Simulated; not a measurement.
# Stack of 2H-MoSe2 under 2H-VSSe, unshifted in a perpendicular field, part 3 of 4

Aim: how the stack of 2H-MoSe2 under 2H-VSSe, unshifted screens a field along its normal, and what the field does to its bands. A positive field points along +c.

Plane-wave DFT, PBE-D3(BJ), built-in PAW (the session's first sound run).

So far. Step 6 (Single point, field 0.1 V/Å): The dipole is 0.0302 e·Å, 0.0595 e·Å from its value without field.

**7. Single point, field 0.2 V/Å**

File input.yaml:

```yaml
crystal:
  lattice:
    - [3.2497753414, 0.0, 0.0]
    - [-1.6248876707, 2.8143880022, 0.0]
    - [0.0, 0.0, 28.0806164524]
  atoms:
    - { symbol: Se, position: [0.3333333333, 0.6666666667, 0.3205057843] }
    - { symbol: Mo, position: [0.0, 0.0, 0.3805671878] }
    - { symbol: Se, position: [0.3333333333, 0.6666666667, 0.4406114238] }
    - { symbol: Se, position: [0.3333333333, 0.6666666667, 0.5702826368], spin: -0.05 }
    - { symbol: V, position: [0.0, 0.0, 0.6290626368], spin: 0.75 }
    - { symbol: S, position: [0.3333333333, 0.6666666667, 0.6794942157], spin: -0.01 }
magnetization:
  spin_polarized: true
kpoints:
  mp_grid: { grid: [18, 18, 1] }
  band_path:
    path: [[0, 0, 0], [0.5, 0, 0], [0.33333333, 0.33333333, 0], [0, 0, 0]]
    npoints: 16
hamiltonian:
  xc: pbe
  dispersion: d3bj
scf:
  occupations: { method: fermi_dirac, width: 0.02585 }
  convergence: { dr2_threshold: 1.0e-10 }
efield:
  axis: 3
  dipole_correction: true
  ramp_position: 0.9555
  ramp_width: 0.0837
  amplitude: 0.2
output:
  write_potential: true
  write_density: true
  volumetric_format: npy
```

Command:

```sh
$ dft run input.yaml --threads 4 --pin off --max-ram 12288MiB --backend cpu --events-out ev --progress --plain --runs-dir out
```

Numbers of over 12 decimals in the logs are rounded to 6 here.

The log of the run:

```text
[...]
Crystal: 6 atoms, lattice volume = 256.829 Å³
Basis set: ecut = 420 eV, 5109 PW (Γ)
Bands: 50, of which v1, the nominal top of the filled ones, is band 41 counted from 1 (40 counted from 0)
Symmetry: 6 space group operations
k-points: 37 of 324 (time reversal used)
[...]
Starting moments: Σ|m| = 0.81 μB on 3 of 6 sites
[...]
k-point 0 ↑: bands = [... 37 lower, 1.1111, 1.1111, 1.5390, 2.1366, 4.5162, 4.5162, 4.7585, 4.7585, ... 5 higher]
  k-point 1 ↑: bands = [... 37 lower, 1.0633, 1.0921, 1.5550, 2.1149, 4.4136, 4.5271, 4.5495, 4.7196, ... 5 higher]
  k-point 2 ↑: bands = [... 37 lower, 0.9406, 1.1013, 1.5533, 2.0377, 4.0631, 4.2356, 4.3956, 4.4264, ... 5 higher]
  k-point 36 ↓: bands = [... 37 lower, -0.4015, 0.6895, 1.8838, 2.6940, 3.5460, 3.7543, 4.2818, 4.5989, ... 5 higher]
[key lines of the parts left out:]
SCF converged after 21 iterations
Magnetization: 0.9360 μB (40.9680 up, 40.0320 down)
Free energy (F): -25184.328989 eV
Fermi energy:    2.069196 eV
Dipole field:    D = 0.061617 V/Å  (p = 0.087455 e·Å, saw-weighted, corrected)
```

Wall time 47 s (4 threads of Intel Xeon Platinum 8488C (Sapphire Rapids), shared host); peak memory 1.3 GiB.

The dipole is 0.0875 e·Å, 0.117 e·Å from its value without field.

**8. Atoms held, field 0.3 V/Å**

input.yaml, as its differences from that of step 7:

```diff
@@ -28,6 +28,8 @@
   dipole_correction: true
-  ramp_position: 0.9555
-  ramp_width: 0.0837
-  amplitude: 0.2
+  ramp_position: 0.9529
+  ramp_width: 0.0888
+  amplitude: 0.3
 output:
+  dos: { projected: true, e_range: [-6, 5] }
+  bader: true
   write_potential: true
@@ -35 +37,2 @@
   volumetric_format: npy
+  elf: true
```

The log of the run:

```text
[...]
Crystal: 6 atoms, lattice volume = 256.829 Å³
Basis set: ecut = 420 eV, 5109 PW (Γ)
Bands: 50, of which v1, the nominal top of the filled ones, is band 41 counted from 1 (40 counted from 0)
Symmetry: 6 space group operations
k-points: 37 of 324 (time reversal used)
[...]
Starting moments: Σ|m| = 0.81 μB on 3 of 6 sites
[...]
--- Bader charges: 6 sites ---
  site symbol  charge [e]  shift [e]    m [muB]
     0     Se     -0.4950     0.0005     0.0000
     1     Mo      0.9602     0.0011    -0.0007
     2     Se     -0.4697     0.0005    -0.0005
     3     Se     -0.5975     0.0006    -0.0346
     4      V      1.3450     0.0017     0.9023
     5      S     -0.7430     0.0012     0.0671
  estimated error of the sums over rays = 8.2e-4 e
[key lines of the parts left out:]
SCF converged after 20 iterations
Magnetization: 0.9337 μB (40.9668 up, 40.0332 down)
Free energy (F): -25184.340565 eV
Fermi energy:    2.126876 eV
Dipole field:    D = 0.101458 V/Å  (p = 0.144002 e·Å, saw-weighted, corrected)
```

Run time: 55 s. Hardware: 4 threads; peak memory 1.4 GiB; 3.6 min of CPU time.

The dipole is 0.144 e·Å, 0.173 e·Å from its value without field.

**9. Response, atoms held**

This step: plane-wave DFT, PBE-D3(BJ), built-in PAW; response to a field along the normal, atoms held.

The dipoles give the slope, and the difference of two potentials shows where the field is screened.

This step gave:

| Property | Result |
| --- | --- |
| equivalent conductor thickness p/(ε₀AE) | 11.85 Å |
| distance between the outer atoms | 10.08 Å |

Table of dipole of the cell by applied field:

| applied field (V/Å) | dipole of the cell (e·Å) |
| --- | --- |
| -0.050 | -0.0596 |
| 0.000 | -0.0293 |
| 0.050 | 6.8e-4 |
| 0.100 | 0.0302 |
| 0.200 | 0.0875 |
| 0.300 | 0.144 |

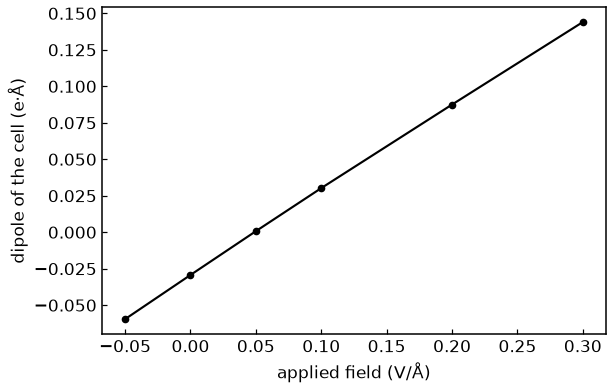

Dipole of the cell against applied field.

Total moment against applied field:

| applied field (V/Å) | total moment (μB) |
| --- | --- |
| -0.050 | 0.938 |
| 0.000 | 0.938 |
| 0.050 | 0.938 |
| 0.100 | 0.937 |
| 0.200 | 0.936 |
| 0.300 | 0.934 |

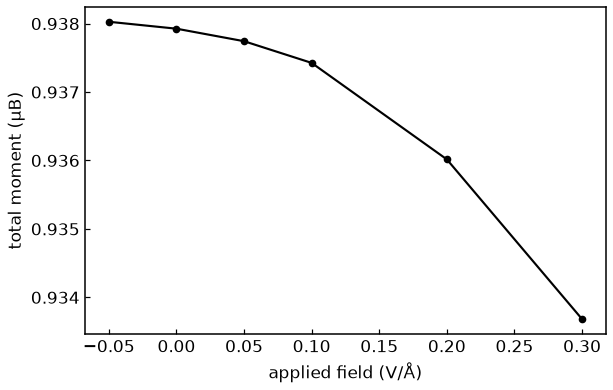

Total moment, plotted against applied field.

Local field over the applied field, running mean. From the potentials at -0.05 and 0.05 V/Å; running mean over 2.5 Å. Local field over applied field against z:

| z (Å) | local field over applied field |
| --- | --- |
| 6 | 0.960 |
| 8 | 0.446 |
| 10 | 0.0383 |
| 12 | 0.0131 |
| 14 | 0.111 |
| 16 | 0.0258 |
| 18 | 0.0254 |
| 20 | 0.453 |
| 22 | 0.966 |

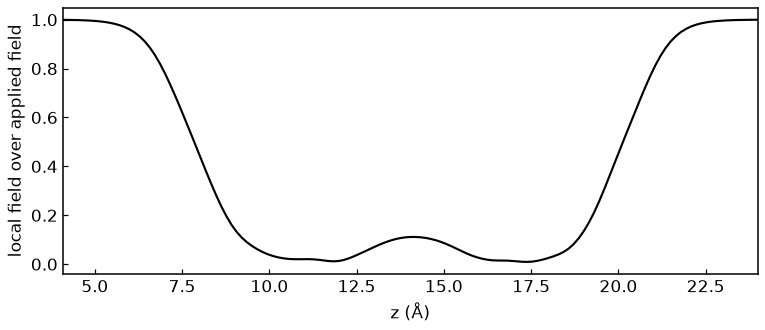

Local field over applied field against z.

The induced electron density oscillates, so the rows of the table below give means over windows of 1 Å about each position, cut where the curve ends. Its maxima inside the range that stand out by 2 % of the span (Å: e/Å³ per V/Å): 7.9: 0.00356, 10.7: 0.00131, 15.1: 8.6e-4, 17.4: -9.0e-5, 18.0: 0.00111, 19.2: -4.6e-4. Its minima: 10.1: -8.7e-4, 13.3: -8.0e-4, 17.0: -5.4e-4, 17.6: -3.7e-4, 18.7: -0.00110, 20.0: -0.00386.

Electrons, planar mean, per unit field. Induced electron density against z; means over each step:

| z (Å) | induced electron density (e/Å³ per V/Å) |
| --- | --- |
| 5 | 2.8e-5 |
| 6 | 2.3e-4 |
| 7 | 0.00139 |
| 8 | 0.00295 |
| 9 | 8.7e-4 |
| 10 | -3.4e-4 |
| 11 | 4.5e-4 |
| 12 | -1.8e-4 |
| 13 | -4.9e-4 |
| 14 | -2.1e-4 |
| 15 | 6.8e-4 |
| 16 | 1.9e-4 |
| 17 | -2.3e-4 |
| 18 | 2.4e-4 |
| 19 | -8.7e-4 |
| 20 | -0.00320 |
| 21 | -0.00130 |
| 22 | -1.8e-4 |
| 23 | -1.9e-5 |

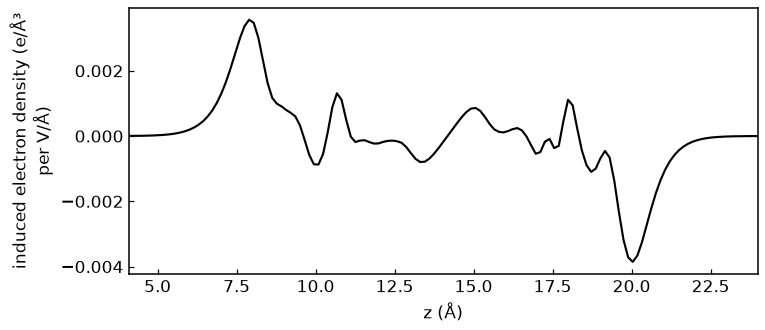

Induced electron density against z.

By hand: between -0.05 and 0.05 V/Å the dipole changes by 0.06028 e·Å, a slope of 0.6028 e·Å²/V. A perfect conductor of thickness t has p = ε₀AEt, so t = 180.95 × 0.6028 / 9.146 = 11.93 Å (e/ε₀ = 180.95 V·Å, A in Å²).

The induced dipole is that of a conductor 11.85 Å thick.

**10. Field on, atoms free, field 0.1 V/Å**

This step: plane-wave DFT, PBE-D3(BJ), built-in PAW.

Now the atoms may follow the field. A weak field makes forces of meV/Å to tens of meV/Å, so the force tolerance is set well below the usual one.

input.yaml, the sections that differ from step 8:

```yaml
kpoints:
  mp_grid: { grid: [12, 12, 1] }
efield:
  axis: 3
  dipole_correction: true
  ramp_position: 0.9555
  ramp_width: 0.0837
  amplitude: 0.1
relax:
  f_tol: 0.001
  max_steps: 60
output:
  write_potential: true
  write_density: true
  volumetric_format: npy
# crystal, magnetization, hamiltonian, scf: as in step 8
```

The log of the run:

```text
[...]
Crystal: 6 atoms, lattice volume = 256.829 Å³
Basis set: ecut = 420 eV, 5109 PW (Γ), exchange–correlation on 48×48×384 points (8 copies of the dense FFT grid, shifted against one another)
Bands: 50, of which v1, the nominal top of the filled ones, is band 41 counted from 1 (40 counted from 0)
Symmetry: 6 space group operations
k-points: 19 of 144 (time reversal used)
[...]
Starting moments: Σ|m| = 0.81 μB on 3 of 6 sites
[...]
SCF iter   1: F=—  HF=-25184.313169 eV  |F-HF|=—  |Δ(HF+E_count)|=         —  Δρ=2.07e-2 (↑2.07e-2 ↓1.97e-2)  dr2=7.37e0  dr2_m=1.97e-2  M=0.576 μB ∫|m|=0.723 μB  β_m=1.00  ethr=3.10e-3  p=0.063 e·Å  D=4.43e-2 V/Å  ΔV_dip=-1.24 eV  dr2_dipole=3.65e-1  V_vac-E_F(+/−)=6.66/5.40 eV  ⟨swp⟩=9.1  Hψ=8050  notcnv=0
[...]
SCF iter  22: F=-25184.323292 eV  HF=-25184.323292 eV  |F-HF|=2.00e-10  |Δ(HF+E_count)|=  1.46e-11  Δρ=3.96e-8 (↑3.96e-8 ↓3.38e-8)  dr2=2.16e-12  dr2_m=2.68e-12  M=0.923 μB ∫|m|=1.149 μB  ethr=1.00e-12  p=0.030 e·Å  D=2.11e-2 V/Å  ΔV_dip=-0.59 eV  dr2_dipole=2.37e-13  V_vac-E_F(+/−)=6.39/4.47 eV  ⟨swp⟩=5.0  Hψ=8209  notcnv=0
SCF 1 converged in 22 iterations: F = -25184.323292 eV  dr2 = 2.16e-12
[...]
relax step   1: F+E_penalty+E_count = -25184.32329157 eV  Δ(F+E_penalty+E_count) = +0.000e0 eV  max|allowed force component| = 1.008e-2 eV/Å  Δτ_max = 0.0000 Å  (22 SCF iters, accepted)
[...]
SCF iter  14: F=-25184.323297 eV  HF=-25184.323297 eV  |F-HF|=1.20e-10  |Δ(HF+E_count)|=  5.93e-10  Δρ=5.32e-8 (↑5.32e-8 ↓4.65e-8)  dr2=6.01e-12  dr2_m=3.91e-12  M=0.925 μB ∫|m|=1.152 μB  ethr=1.00e-12  p=0.030 e·Å  D=2.11e-2 V/Å  ΔV_dip=-0.59 eV  dr2_dipole=1.11e-16  V_vac-E_F(+/−)=6.39/4.47 eV  ⟨swp⟩=5.5  Hψ=8479  notcnv=0
SCF 2 converged in 14 iterations: F = -25184.323297 eV  dr2 = 6.01e-12
relax step   2: F+E_penalty+E_count = -25184.32329671 eV  Δ(F+E_penalty+E_count) = -5.143e-6 eV  max|allowed force component| = 6.733e-3 eV/Å  Δτ_max = 0.0035 Å  (14 SCF iters, accepted)
SCF iter   1: F=—  HF=-25184.323301 eV  |F-HF|=—  |Δ(HF+E_count)|=         —  Δρ=8.67e-5 (↑6.86e-5 ↓8.67e-5)  dr2=4.13e-5  dr2_m=3.01e-6  M=0.924 μB ∫|m|=1.151 μB  β_m=1.00  ethr=5.45e-7  p=0.030 e·Å  D=2.11e-2 V/Å  ΔV_dip=-0.59 eV  dr2_dipole=1.38e-7  V_vac-E_F(+/−)=6.39/4.47 eV  ⟨swp⟩=2.1  Hψ=3465  notcnv=0  defer=39
[...]
SCF iter  13: F=-25184.323301 eV  HF=-25184.323301 eV  |F-HF|=8.37e-11  |Δ(HF+E_count)|=  2.15e-10  Δρ=4.85e-8 (↑2.38e-8 ↓4.85e-8)  dr2=6.28e-12  dr2_m=2.24e-12  M=0.924 μB ∫|m|=1.152 μB  ethr=1.00e-12  p=0.030 e·Å  D=2.11e-2 V/Å  ΔV_dip=-0.59 eV  dr2_dipole=7.72e-15  V_vac-E_F(+/−)=6.39/4.47 eV  ⟨swp⟩=5.0  Hψ=8240  notcnv=0
SCF 3 converged in 13 iterations: F = -25184.323301 eV  dr2 = 6.28e-12
relax step   3: F+E_penalty+E_count = -25184.32330067 eV  Δ(F+E_penalty+E_count) = -3.959e-6 eV  max|allowed force component| = 1.666e-3 eV/Å  Δτ_max = 0.0022 Å  (13 SCF iters, accepted)
SCF iter   1: F=—  HF=-25184.323300 eV  |F-HF|=—  |Δ(HF+E_count)|=         —  Δρ=1.57e-5 (↑1.28e-5 ↓1.57e-5)  dr2=1.57e-6  dr2_m=8.32e-8  M=0.924 μB ∫|m|=1.152 μB  β_m=1.00  ethr=1.94e-8  p=0.030 e·Å  D=2.11e-2 V/Å  ΔV_dip=-0.59 eV  dr2_dipole=2.18e-9  V_vac-E_F(+/−)=6.39/4.47 eV  ⟨swp⟩=2.1  Hψ=3184  notcnv=0  defer=39
[...]
SCF iter   9: F=-25184.323301 eV  HF=-25184.323301 eV  |F-HF|=3.31e-10  |Δ(HF+E_count)|=  3.89e-10  Δρ=1.10e-7 (↑5.74e-8 ↓1.10e-7)  dr2=4.13e-11  dr2_m=1.09e-11  M=0.924 μB ∫|m|=1.152 μB  ethr=1.00e-12  p=0.030 e·Å  D=2.11e-2 V/Å  ΔV_dip=-0.59 eV  dr2_dipole=1.06e-16  V_vac-E_F(+/−)=6.39/4.47 eV  ⟨swp⟩=5.0  Hψ=8413  notcnv=0
SCF 4 converged in 9 iterations: F = -25184.323301 eV  dr2 = 4.13e-11
relax step   4: F+E_penalty+E_count = -25184.32330096 eV  Δ(F+E_penalty+E_count) = -2.893e-7 eV  max|allowed force component| = 2.464e-4 eV/Å  Δτ_max = 0.0004 Å  (9 SCF iters, accepted)
[...]
the band table was solved once a step of the walk had ended and its energy, with any forces and stress, was formed, with the checks that follow a solve (9261 applications of the Hamiltonian). They found nothing against the state; the energy, forces and stress were not computed again (output.eigenvalues in the input reference)
[...]
SCF converged after 9 iterations
Stability not checked: this state was not tested for a lower state beside it, because the mixer in use, unlike msr1, does not test its closes by its own steps (another_mixer; see scf.mixing.algorithm and scf.lower_state_search)
Magnetization: 0.9244 μB (40.9622 up, 40.0378 down)
Absolute magnetization: 1.1477 μB (∫|ρ↑−ρ↓|, with the PAW one-centre terms)
[...]
Per-site moments (μB) at R_I (Å): [(8.238191198600373e-5, 1.040559), (-0.0007363, 1.040526), (-0.000185266, 1.040526), (-0.052811, 1.031035), (0.772119, 0.969818), (-0.00527766, 0.969818)]
Free energy (F): -25184.323301 eV
[...]
Internal energy: -25184.320760 eV  (E = F + TS)
E sigma→0 (E₀):  -25184.322030 eV
Entropy (-TS):   -0.002541 eV (-0.424 meV/atom)
Fermi energy:    2.017881 eV
Dipole field:    D = 0.021107 V/Å  (p = 0.029958 e·Å, saw-weighted, corrected)
Work function:   not extracted (applied field tilts the vacuum); planar V_es + V_field profile in the machine report
[...]
--- Forces (eV/Å), atoms counted from 1 ---
  atom   1  Se    -0.00000000     0.00000000    -0.00000629
  atom   2  Mo     0.00000000    -0.00000000    -0.00004465
  atom   3  Se    -0.00000000     0.00000000    -0.00000511
  atom   4  Se     0.00000000     0.00000000     0.00007406
  atom   5  V      0.00000000    -0.00000000    -0.00024596
  atom   6  S     -0.00000000     0.00000000     0.00023036
  max |Σ_I F_I| component: 2.41e-6 eV/Å
--- Band table (eV; the first three rows and the last of 38) ---
  k-point 0 ↑: bands = [... 37 lower, 1.0722, 1.0722, 1.5687, 2.0939, 4.4706, 4.4706, 4.7221, 4.7221, ... 5 higher]
  k-point 1 ↑: bands = [... 37 lower, 0.9698, 1.1019, 1.5837, 2.0418, 4.2431, 4.3204, 4.4590, 4.6375, ... 5 higher]
  k-point 2 ↑: bands = [... 37 lower, 0.7616, 1.0661, 1.4602, 1.8402, 3.6043, 4.0145, 4.0736, 4.1363, ... 5 higher]
  k-point 18 ↓: bands = [... 37 lower, -0.3652, 0.6456, 1.9251, 2.6500, 3.5868, 3.7040, 4.3059, 4.5713, ... 5 higher]
--- Relaxed structure (4 steps of the walk, 4 accepted, 0 SCFs on fresh bases) ---
  F+E_penalty+E_count = -25184.32330096 eV   max|allowed force component| = 2.464e-4 eV/Å
  atoms:
    - { symbol: Se, position: [0.333333, 0.666667, 0.320475] }
    - { symbol: Mo, position: [0, -3.7007434155248937e-17, 0.380521] }
    - { symbol: Se, position: [0.333333, 0.666667, 0.440563] }
    - { symbol: Se, position: [0.333333, 0.666667, 0.570298] }
    - { symbol: V, position: [0, -3.700743415524895e-17, 0.629107] }
    - { symbol: S, position: [0.333333, 0.666667, 0.679560] }
```

It took 48 s on 4 threads; peak memory 0.93 GiB; 3.1 min of CPU time.

Hardly anything moved in the relaxation; the energy changed by under 0.2 meV an atom.

Numbers from this step:

| Quantity | Value |
| --- | --- |
| energy at zero smearing | -25184.3220 eV |
| total moment | 0.9244 μB |
| site moments | 8.24e-5, -7.36e-4, -1.85e-4, -0.05281, 0.7721, -0.005278 μB |
| dipole along the normal | 0.02996 e·Å |

The relaxation took 4 steps and lowered the energy by 9.4e-6 eV; the largest force on the free atoms ends at 2.5e-4 eV/Å.

The dipole is 0.0300 e·Å, 0.0593 e·Å from its value without field.

**11. Relaxing in the field, field -0.1 V/Å**

The opposite sign, again from the field-free geometry; the difference of the two cancels what relaxes without a field.

input.yaml, as its differences from that of step 10:

```diff
@@ -27,3 +27,3 @@
   ramp_width: 0.0837
-  amplitude: 0.1
+  amplitude: -0.1
 relax:
```

The log of the run:

```text
[...]
Crystal: 6 atoms, lattice volume = 256.829 Å³
Basis set: ecut = 420 eV, 5109 PW (Γ), exchange–correlation on 48×48×384 points (8 copies of the dense FFT grid, shifted against one another)
Bands: 50, of which v1, the nominal top of the filled ones, is band 41 counted from 1 (40 counted from 0)
Symmetry: 6 space group operations
[...]
atoms:
    - { symbol: Se, position: [0.333333, 0.666667, 0.320479] }
    - { symbol: Mo, position: [0, -3.7007434155248937e-17, 0.380554] }
    - { symbol: Se, position: [0.333333, 0.666667, 0.440588] }
    - { symbol: Se, position: [0.333333, 0.666667, 0.570277] }
    - { symbol: V, position: [0, -3.700743415524895e-17, 0.629047] }
    - { symbol: S, position: [0.333333, 0.666667, 0.679579] }
[key lines of the parts left out:]
SCF converged after 12 iterations
Magnetization: 0.9278 μB (40.9639 up, 40.0361 down)
Free energy (F): -25184.329350 eV
Fermi energy:    1.979827 eV
Dipole field:    D = -0.064176 V/Å  (p = -0.091086 e·Å, saw-weighted, corrected)
```

Elapsed: 58 s, on 4 threads; peak memory 0.93 GiB; 3.6 min of CPU time.

No atom moved by 0.005 Å in the relaxation.

This step gave:

```yaml
energy_at_zero_smearing: -25184.3279 eV
total_moment: 0.9278 μB
site_moments: 9.59e-5, -0.001036, -1.55e-4, -0.05282, 0.7765, -0.006376 μB
dipole_along_the_normal: -0.09109 e·Å
```

The relaxation took 5 steps and lowered the energy by 4.2e-5 eV; the largest force on the free atoms ends at 6.0e-5 eV/Å.

The dipole is -0.0911 e·Å, -0.0618 e·Å from its value without field.

**12. Response, atoms relaxed**

This step: plane-wave DFT, PBE-D3(BJ), built-in PAW; response to a field along the normal, atoms relaxed.

The same analysis on the two relaxed runs holds the ionic part too; their mesh is coarser, so small differences from the held value can come from that.

Numbers from this step:

```yaml
equivalent_conductor_thickness_p_eps_0ae: 11.97 Å
```

Table of dipole of the cell by applied field:

| applied field (V/Å) | dipole of the cell (e·Å) |
| --- | --- |
| -0.1000 | -0.0911 |
| 0.1000 | 0.0300 |

The total moment by applied field:

| applied field (V/Å) | total moment (μB) |
| --- | --- |
| -0.1000 | 0.928 |
| 0.1000 | 0.924 |

Local field over the applied field, running mean. From the potentials at -0.1 and 0.1 V/Å; running mean over 2.5 Å. Table of local field over applied field by z:

| z (Å) | local field over applied field |
| --- | --- |
| 6 | 0.959 |
| 8 | 0.438 |
| 10 | 0.0761 |
| 12 | 0.0242 |
| 14 | 0.114 |
| 16 | 0.0493 |
| 18 | -0.00842 |
| 20 | 0.482 |
| 22 | 0.965 |

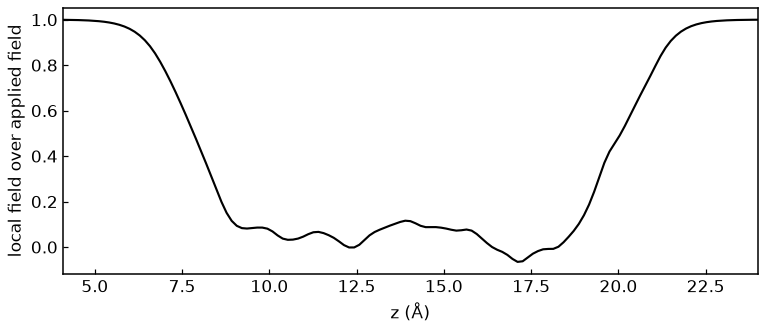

Local field over applied field, plotted against z.

The induced electron density oscillates, so the rows of the table below give means over windows of 2 Å about each position, cut where the curve ends. Its maxima inside the range that stand out by 2 % of the span (Å: e/Å³ per V/Å): 7.9: 0.00372, 10.2: 0.00724, 12.1: 0.0150, 14.6: 1.4e-4, 16.2: 0.0123, 18.0: 0.0220. Its minima: 9.2: -6.6e-4, 11.1: -0.00707, 12.6: -0.0160, 15.8: -0.0133, 17.3: -0.0190, 19.9: -0.00485.

Electrons, planar mean, per unit field. The induced electron density by z; means over each step:

| z (Å) | induced electron density (e/Å³ per V/Å) |
| --- | --- |
| 6 | 3.4e-4 |
| 8 | 0.00274 |
| 10 | 0.00209 |
| 12 | -0.00187 |
| 14 | -9.7e-4 |
| 16 | -0.00114 |
| 18 | 0.00169 |
| 20 | -0.00258 |
| 22 | -3.0e-4 |

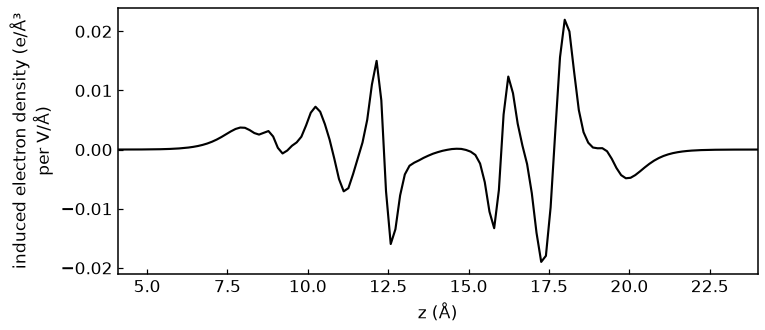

Induced electron density against z.

The induced dipole is that of a conductor 11.97 Å thick.

(Continued in part 4 of 4.)

[Logs are printed without paths, hosts, clocks, repeated set-up lines and the standing remarks that a program may print on its own settings, such as how far it seeks lower states.]

[Hosts, paths, dates, database ids (printed as entryN), source tags and the programs' standing remarks are cut or masked in the printed files.]

[Maps of the electrostatic potential energy from the program leave out the sawtooth potential of an applied field or a dipole correction, so their vacuum need not be flat; planar profiles and work functions include it.]
